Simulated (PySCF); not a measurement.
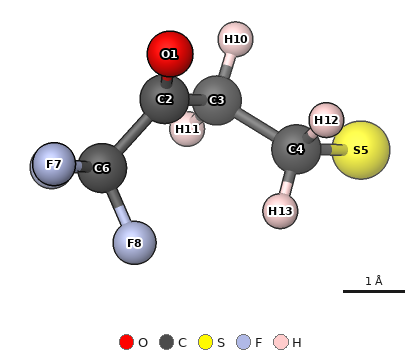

Figure 1. The structure as given in the input (ball-and-stick view, seen at a tilt; atoms are numbered from 1 in the order of the input). Bond lengths as drawn: C–C 1.47 to 1.58 Å, C–F 1.34 to 1.36 Å, C–H 1.09 Å, C–O 1.23 Å and C–S 1.77 Å.

# C4H4F3OS (charge −1): NMR shielding calculation

The run: NMR shielding calculation of C4H4F3OS, charge −1, SMILES O=C(CC[S-])C(F)(F)F. Method and program: GIAO PBE0/pcSseg-1 NMR shielding, non-relativistic, gas phase (PySCF 2.14.0).

The geometry comes from this level: GFN2-xTB. It belongs to a series of runs on one base structure; here: H on C replaced by COCF3. Figures and captions count atoms from 1; the log counts them from 0 in places.

**Log**
```
coarse grid: 12792 points
cycle   1  E = -926.6756745396  dE =  1.342e+00  |g| = 1.233e+00  |ddm| = 3.322e+00
cycle   2  E = -924.9132990881  dE =  1.762e+00  |g| = 2.720e+00  |ddm| = 4.376e+00
cycle   3  E = -926.8598580338  dE = -1.947e+00  |g| = 7.037e-01  |ddm| = 3.940e+00
cycle   4  E = -926.9796218425  dE = -1.198e-01  |g| = 1.415e-01  |ddm| = 1.070e+00
cycle   5  E = -926.9810063580  dE = -1.385e-03  |g| = 1.327e-01  |ddm| = 2.586e-01
cycle   6  E = -926.9838554913  dE = -2.849e-03  |g| = 2.821e-02  |ddm| = 1.120e-01
cycle   7  E = -926.9840386403  dE = -1.831e-04  |g| = 7.570e-03  |ddm| = 3.478e-02
cycle   8  E = -926.9840537215  dE = -1.508e-05  |g| = 2.664e-03  |ddm| = 1.491e-02
cycle   9  E = -926.9840552695  dE = -1.548e-06  |g| = 9.665e-04  |ddm| = 3.821e-03
final grid: 124088 points
cycle  10  E = -927.0705716081  dE = -3.116e-05  |g| = 1.381e-02  |ddm| = 2.652e-02
cycle  11  E = -927.0704651999  dE =  1.064e-04  |g| = 2.722e-02  |ddm| = 3.137e-02
cycle  12  E = -927.0706076767  dE = -1.425e-04  |g| = 2.641e-03  |ddm| = 2.228e-02
cycle  13  E = -927.0706089815  dE = -1.305e-06  |g| = 3.652e-04  |ddm| = 2.675e-03
cycle  14  E = -927.0706090084  dE = -2.688e-08  |g| = 1.913e-04  |ddm| = 1.075e-03
cycle  15  E = -927.0706090193  dE = -1.093e-08  |g| = 6.114e-05  |ddm| = 4.388e-04
cycle  16  E = -927.0706090204  dE = -1.083e-09  |g| = 1.287e-05  |ddm| = 1.049e-04
cycle  17  E = -927.0706090205  dE = -6.867e-11  |g| = 4.928e-06  |ddm| = 2.975e-05
```

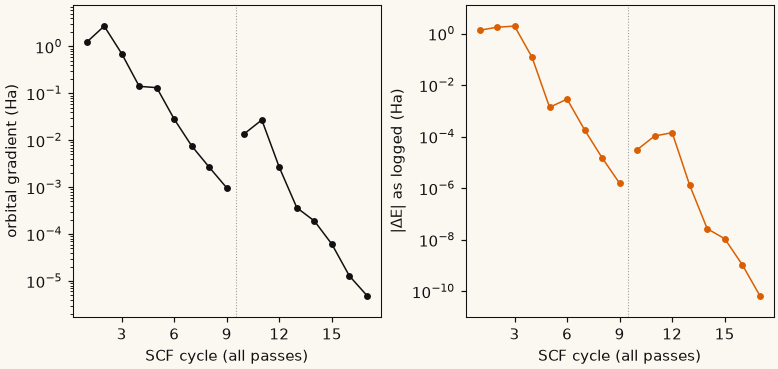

Figure 2. Convergence of the self-consistent field: orbital gradient and size of the energy change against the SCF cycle. The dotted line marks the change from a coarse to the final integration grid. The first 9 cycles use a coarse grid, the final grid takes over at cycle 10, and the field converges after 17 cycles in all.

```
converged SCF energy = -927.0706090205

GIAO shielding tensors (ppm)
atom      isotropic    diamagn.    paramagn.     s11        s22        s33       span
  0 O     -270.952     398.969    -669.921   -813.367   -363.520    364.030   1177.396
  1 C       -3.481     249.936    -253.417   -109.563     11.572     87.548    197.111
  2 C      129.172     252.426    -123.255     79.614    138.748    169.153     89.539
  3 C      122.483     242.394    -119.911     82.354    125.877    159.217     76.863
  4 S      333.996    1055.362    -721.366    -14.926    239.711    777.202    792.128
  5 C       57.116     244.422    -187.306     46.162     51.061     74.125     27.963
  6 F      271.692     469.528    -197.836    187.616    283.908    343.552    155.936
  7 F      247.340     475.609    -228.269    170.145    225.574    346.302    176.157
  8 F      255.873     474.302    -218.429    164.898    248.080    354.641    189.743
  9 H       28.812      30.875      -2.064     25.721     29.260     31.454      5.733
 10 H       28.840      31.688      -2.848     25.325     28.792     32.404      7.079
 11 H       27.507      29.596      -2.089     20.926     28.788     32.805     11.879
 12 H       27.122      29.607      -2.485     20.436     27.669     33.262     12.826
```

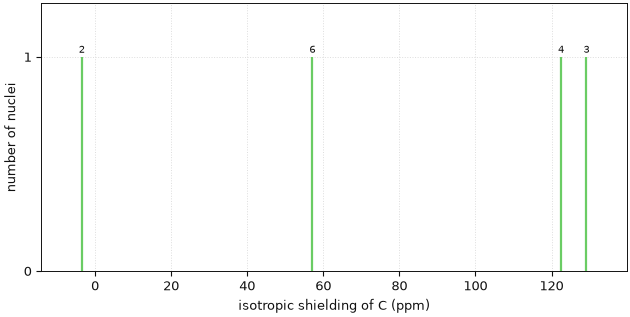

Figure 3. Isotropic shieldings of the carbon nuclei in this fixed geometry, labelled by atom number; shielding grows to the right, so chemical shift grows to the left. The least shielded is C2 (−3.5 ppm), the most shielded C3 (129.2 ppm).

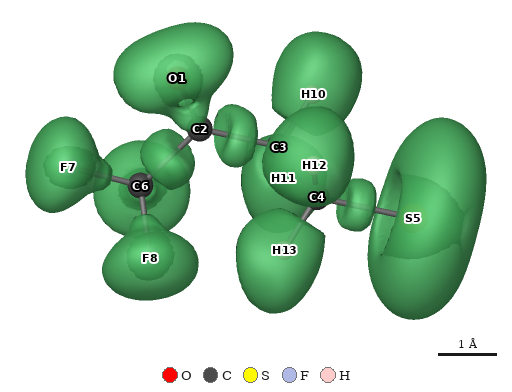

Figure 4. Isosurface of the ELF at 0.75 (green), seen at a tilt. Only the valence region is drawn (cores and ρ < 0.01 e/Å³ removed). Values along some short contacts: C–O (1.23 Å): the ELF peaks at about 0.85 between the atoms (a double or triple bond).

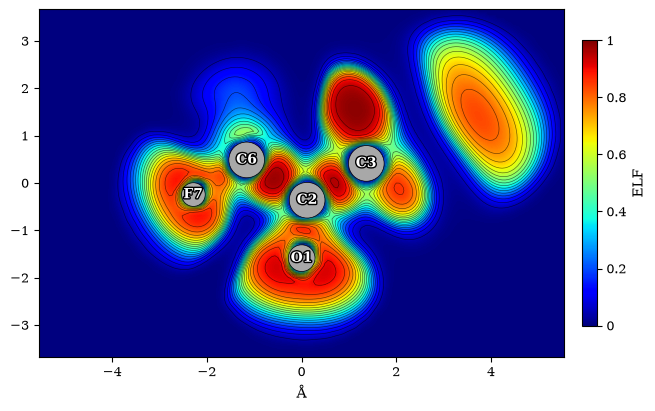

Figure 5. Electron localisation function on the plane of atoms O1, C2 and C3. Grey discs, where drawn, cover atomic cores. The section cuts through O, C and F sites. C–O (1.23 Å): the ELF peaks at about 0.85 between the atoms (a double or triple bond). C–F (1.34 Å): the ELF peaks at about 0.85 between the atoms (a polar covalent bond). C–C (1.47 Å): the ELF peaks at about 0.95 between the atoms (localised, shared-pair bonding). C–C (1.54 Å): the ELF peaks at about 1 between the atoms (a covalent bond).

This output came from the following input.

**Input**
```
{"job": {"kind": "nmr", "xc": "PBE0", "basis": "pcSseg-1"}, "charge": -1, "multiplicity": 1}
O      0.460937    -1.148077     1.724216
C      0.531223    -0.617884     0.617359
C     -0.470799    -0.667297    -0.459076
C     -1.604930     0.394754    -0.184929
S     -2.837242     0.328130    -1.460233
C      1.718688     0.325607     0.336443
F      2.631867     0.326116     1.321107
F      1.372208     1.617611     0.152351
F      2.394383    -0.024203    -0.787155
H     -0.956663    -1.642615    -0.476686
H     -0.033813    -0.447910    -1.433025
H     -2.051087     0.164171     0.785680
H     -1.159161     1.392084    -0.153783
```

The first line tells a small driver script what to run in PySCF; the rest is the geometry in Å.

Launch command:
```bash
OMP_NUM_THREADS=1 python <driver script> task.json out
```

**Summary**

```json
{"quantity": "outcome", "value": "converged"}
{"quantity": "total energy", "value": "−927.070609 hartree"}
{"quantity": "HOMO", "value": "−0.21 eV"}
{"quantity": "LUMO", "value": "1.96 eV"}
{"quantity": "isotropic shielding, O", "value": "−271.0 ppm"}
{"quantity": "isotropic shielding, C", "value": "−3.5 to 129.2 ppm"}
{"quantity": "isotropic shielding, S", "value": "334.0 ppm"}
{"quantity": "isotropic shielding, F", "value": "247.3 to 271.7 ppm"}
{"quantity": "isotropic shielding, H", "value": "27.1 to 28.8 ppm"}
{"quantity": "hardware", "value": "1 CPU thread, shared host"}
{"quantity": "wall time", "value": "1.8 min"}
{"quantity": "peak memory", "value": "0.81 GiB"}
```

Hardware used: one thread of Intel Xeon at 2.5 GHz. The machine was shared with other jobs.
